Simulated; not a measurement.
# HfS2/HfS2 (1T bilayer): the gap up the ladder of methods, part 2 of 2

Aim: the gap of HfS2/HfS2 (1T bilayer) at several levels of theory on one structure, with the time that each takes.

Density functionals, hybrids and G0W0, plane waves, PAW. Known limits of the many-body steps: finite bands, screening cutoff and k mesh; no spin-orbit coupling in G0W0.

So far. Step 3 (PBEsol+SOC on the 6×6×1 mesh): Over mesh and listed points the gap is 0.804 eV, from k = Γ to k = (0.500, 0.000, 0.000). The least direct gap found is 1.739 eV, at k = (0.250, 0.000, 0.000). PBEsol+SOC against PBEsol: 0.804 − 0.867 = −0.063 eV, with the same mesh, set of files (read in its fully relativistic form for the spin-orbit run) and cutoff, and both edges at the same k points.

## 5. G0W0@PBEsol, 6×6×1 mesh, 670 empty bands, screening to 75 eV, PAW set soft_1 files

G0W0 replaces the xc potential by a self-energy built once from the orbitals of the start. Levels are corrected in the window of bands that the input names, at points of the mesh.

This step: G0W0 on PBEsol, plane waves, PAW; PAW set soft_1.

Input file input.yaml:

```yaml
crystal:
  lattice:
    - [3.5688678233, 0.0, 0.0]
    - [-1.7844339116, 3.0907301977, 0.0]
    - [0.0, 0.0, 41.2]
  atoms:
    - { symbol: Hf, position: [0.0, 0.0, 0.4258347697] }
    - { symbol: S, position: [0.3333333333, 0.6666666667, 0.4609932661] }
    - { symbol: S, position: [0.6666666667, 0.3333333333, 0.3905343352] }
    - { symbol: Hf, position: [0.6666666667, 0.3333333333, 0.5741652303] }
    - { symbol: S, position: [0.0, 0.0, 0.6094656648] }
    - { symbol: S, position: [0.3333333333, 0.6666666667, 0.5390067339] }
  periodic: [true, true, false]
kpoints:
  mp_grid: { grid: [6, 6, 1] }
hamiltonian:
  xc: pbesol
  pseudopotentials: { kind: paw, paw: { folder: soft_1 }, xc_functional: pbe }
scf:
  occupations: { method: fixed }
  convergence: { dr2_threshold: 1.0e-10 }
gw:
  n_empty_bands: 670
  ecut_chi: 75.0
  qp_bands: [v2, c2]
  qp_kpoints: band_edges
  screening: { model: contour_deformation }
```

Command:

```sh
$ dft run input.yaml --threads 8 --pin off --max-ram 17510MiB --backend cpu --events-out ev --progress --plain --runs-dir out
```

Numbers of over 12 decimals in the logs are rounded to 6 here.

The program printed:

```text
[...]
Crystal: 6 atoms, lattice volume = 454.453 Å³
Basis set: ecut = 420 eV, 8759 PW (Γ)
Bands: 46, of which v1, the nominal top of the filled ones, is band 38 counted from 1 (37 counted from 0)
Symmetry: 12 space group operations
[...]
k-points: 7 of 36
[...]
1    40     -4.4440   -10.5919    -4.2744   -15.5580  0.7352    -3.7351    -3.7522  root
[...]
4    37     -7.2196   -18.2430     2.3589   -15.4064  0.7097    -7.7062    -7.6972  root
     4    38     -6.6529   -18.3220     2.0585   -15.8443  0.7199    -7.0777    -7.0720  root
     4    39     -4.0819   -10.4857    -4.5157   -15.6903  0.7280    -3.3751    -3.3929  root
     4    40     -3.9083   -10.5981    -4.5744   -15.8684  0.7245    -3.1929    -3.2125  root
[key lines of the parts left out:]
SCF converged after 14 iterations
Free energy (F): -34746.569323 eV
Fermi energy:    -6.220928 eV
```

Run time: 5.7 min. Hardware: 8 threads of Arm Neoverse V1, shared host; peak memory 9 GiB.

Numbers from this step:

| Quantity | Value |
| --- | --- |
| bands summed | 708 |
| plane waves in the screening matrix | 713 |
| G0W0 gap over the corrected points | 1.876 eV |
| k of the valence top | 0, 0, 0 |
| k of the conduction bottom | 0, -0.5, 0 |
| starting gap on the mesh | 0.8666 eV |
| Z at the valence top | 0.7307 |
| Z at the conduction bottom | 0.7421 |
| least direct G0W0 gap over the corrected points | 2.896 eV |

Over 5 of 7 irreducible mesh points the G0W0 gap is 1.876 eV, from k = Γ to k = (0.000, -0.500, 0.000). The PBEsol gap of this run on the mesh is 0.867 eV. The two states that bound the G0W0 gap lie that far apart at the start, so the correction of the gap is 1.876 − 0.867 = +1.009 eV.

## 6. Gap and time by level

Each gap is the least one over the points named; times are wall times on shared hosts, not benchmarks. A G0W0 time includes the run's own self-consistent start. Runs with listed points see these and the mesh alone, so an edge that moves elsewhere is missed. Rows marked * are further runs, not shown as steps, whose inputs differ from the G0W0 step on the same start in the columns given; solver thresholds can differ too. Symmetry makes (0.500, 0.000, 0.000) and (0.000, -0.500, 0.000) one point.

```
       level   mesh       files, cutoff  bands summed, screening                          points  gap (eV)  valence top       conduction bottom  least direct gap (eV)     time
      PBEsol  6×6×1  soft_1 PAW, 420 eV                        -                   mesh and path     0.867            Γ   (0.500, 0.000, 0.000)                  1.738      5 s
  PBEsol+SOC  6×6×1  soft_1 PAW, 420 eV                        -          mesh and listed points     0.804            Γ   (0.500, 0.000, 0.000)                  1.739     26 s
       HSE06  6×6×1  soft_1 PAW, 420 eV                        -          mesh and listed points     1.777            Γ   (0.500, 0.000, 0.000)                  2.723     95 s
G0W0@PBEsol*  6×6×1  soft_1 PAW, 420 eV               308, 41 eV  5 of 7 irreducible mesh points     1.795            Γ  (0.000, -0.500, 0.000)                  2.855     70 s
 G0W0@PBEsol  6×6×1  soft_1 PAW, 420 eV               708, 75 eV  5 of 7 irreducible mesh points     1.876            Γ  (0.000, -0.500, 0.000)                  2.896  5.7 min
```

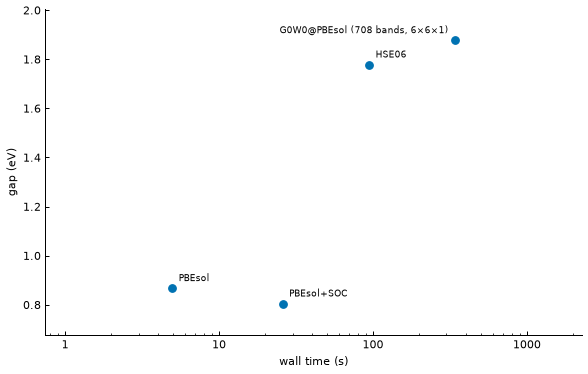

Gap against wall time for the runs shown as steps.

## 7. Summary of results

- PBEsol, over mesh and path: 0.867 eV
- PBEsol+SOC, over mesh and listed points: 0.804 eV
- HSE06, over mesh and listed points: 1.777 eV
- G0W0@PBEsol (708 bands, 6×6×1), over 5 of 7 irreducible mesh points: 1.876 eV
- known limits: finite bands, screening cutoff and k mesh; no spin-orbit coupling in G0W0

**Reading.** The rows run from 0.804 eV (PBEsol+SOC) to 1.876 eV (G0W0@PBEsol (708 bands, 6×6×1)). They differ in bands and screening cutoff of G0W0 and the points over which the gap was sought as well as in level, so only pairs that share these are like for like. PBEsol+SOC against PBEsol: 0.804 − 0.867 = −0.063 eV, with the same mesh, set of files (read in its fully relativistic form for the spin-orbit run) and cutoff, and both edges at the same k points. The spin-orbit run sees mesh and listed points alone, so its gap is an upper bound: the coupling can move an edge off these points, and the change over the zone, its sign included where it is small, is not known. HSE06 against PBEsol: 1.777 − 0.867 = +0.910 eV, with the same mesh, files and cutoff, and both edges at the same k points. G0W0@PBEsol (708 bands, 6×6×1) moves the gap of its own start on the mesh by 1.876 − 0.867 = +1.009 eV, between the same two levels. Both edges that PBEsol shows over mesh and path lie at k points where levels were corrected. Levels at other points were not corrected, so a lower G0W0 gap elsewhere in the zone is not ruled out. What spin-orbit coupling does to the G0W0 levels was not computed, so no sum with the G0W0 gap is formed. For G0W0@PBEsol: from 308 bands and 41 eV to 708 bands and 75 eV the gap moves by 1.876 − 1.795 = +0.081 eV; bands and screening cutoff rise together, so their parts are not told apart. Two runs can't test a law of convergence, so the limit is not known. The G0W0 runs are scalar-relativistic. No pair of G0W0 runs that differ in the mesh alone is shown (6×6×1 is a supercell whose nearest images lie 21 Å apart), so the error from the mesh is not known here. G0W0 is shown with one set of atomic data (soft_1 PAW), so the error from the files is not known here.

[Paths, hosts, dates, memory and timing lines, banners, echoed tables and standing remarks are left out of the program output.]

[Logs are printed without paths, hosts, clocks, repeated set-up lines and the standing remarks that a program may print on its own settings, such as how far it seeks lower states.]

[Runs of the session that timed out or met a known fault of the program may be left out.]

[Cells called generated may have been cut or substituted from an entry of the Crystallography Open Database or the Materials Project.]

[Hosts, paths, dates, database ids (printed as entryN), source tags and the programs' standing remarks are cut or masked in the printed files.]
